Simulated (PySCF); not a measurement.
# C3H13BN2: what the fields show

```xyz
19

C    -1.9801    1.0995   -0.6945
C    -1.5374   -0.2854   -0.2184
B     0.0506   -0.6137   -0.3842
N     0.4871   -1.8987    0.2333
N     0.8195    0.5522    0.6098
C     2.2725    0.4720    0.5824
H    -1.6119    1.2866   -1.7011
H    -1.6055    1.8902   -0.0424
H    -3.0670    1.1836   -0.7109
H    -2.0979   -1.0243   -0.7970
H    -1.8619   -0.4142    0.8202
H     0.5017   -0.4019   -1.4669
H    -0.2185   -2.4049    0.7464
H     0.9695   -2.5468   -0.3677
H     0.4704    0.3451    1.5397
H     0.4872    1.4661    0.3211
H     2.5490   -0.5561    0.8057
H     2.6218    0.7117   -0.4191
H     2.7411    1.1483    1.3010
```

Geometry: GFN2-xTB.

All numbers below come from PySCF, PBE0/pcSseg-1, SCF density, gas phase, non-relativistic.

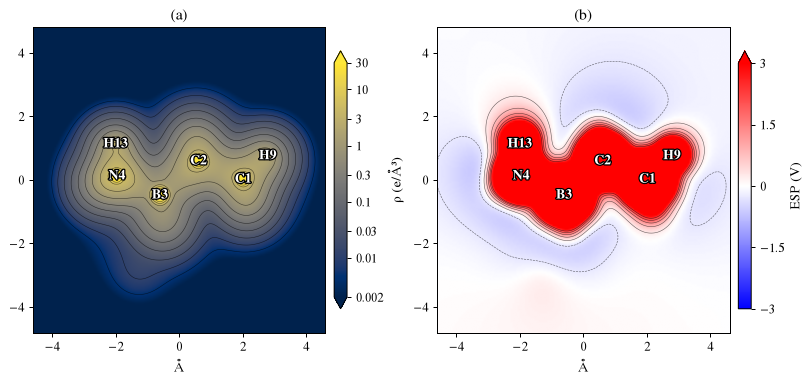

Figure 1. (a) electron density; (b) electrostatic potential on the plane of atoms B3, N4 and H13.

Describe what can be read from this map.

Answer. The plane passes through C, B, N and H nuclei.
B–N (1.49 Å): the density is about 1.6 e/Å³ at the midpoint.
C–C (1.53 Å): ρ is about 1.6 e/Å³ halfway.
C–B (1.63 Å): the density is about 1.3 e/Å³ at the midpoint.
N–H (1.01 Å): ρ at the midpoint is about 2.8 e/Å³.
C–H (1.09 Å): ρ is about 2 e/Å³ halfway.
In this plane, outside the dense part of the molecule, the potential is most negative (−0.6 V) near H14, which lies off the plane.

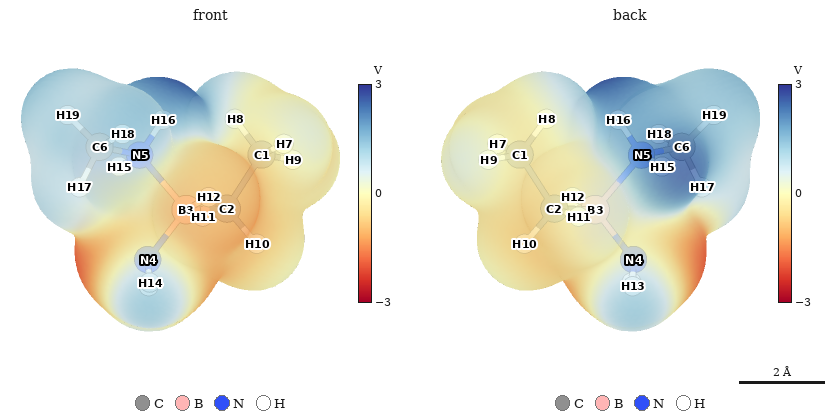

Figure 2. The electrostatic potential painted on the density surface at 0.004 e/bohr³, seen from the front and from behind; red is negative and blue positive.

Describe the electrostatic potential map.

Answer. The most negative region (about −1.8 V, or −42 kcal/mol for a unit charge) lies over N4, the most positive (about +2.5 V, or +58 kcal/mol for a unit charge) over H15 and H16. N4 is a likely acceptor of a hydrogen bond.

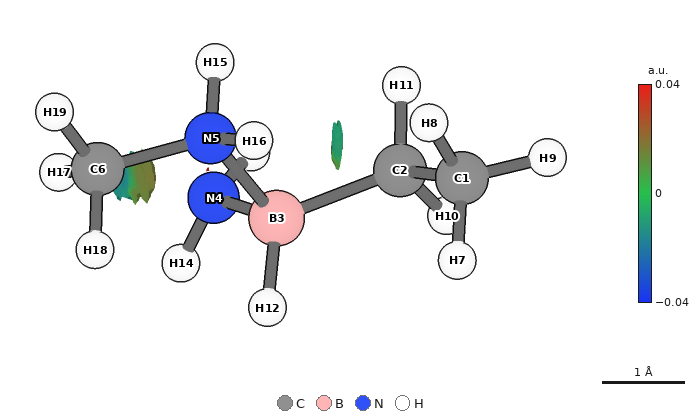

Figure 3. Non-covalent interaction (NCI) plot: the surface where the reduced density gradient is 0.4, for densities under 0.05 a.u., coloured by sign(λ₂)ρ; seen from one side.

What holds or crowds the atoms apart from the covalent bonds?

Answer. Between H17 and C6 on one side and N4 and B3 on the other: a weak contact, attractive (blue-green) on one side and crowded (olive to red) on the other; near H16, H8 and C1: mostly steric crowding (olive to red).

Time and hardware: the PBE0/pcSseg-1 NMR shielding run behind this (19 atoms in its input) needed 43 s of wall time on one thread of Arm Neoverse N1, with a peak memory of 0.75 GiB. The host was shared with other jobs.
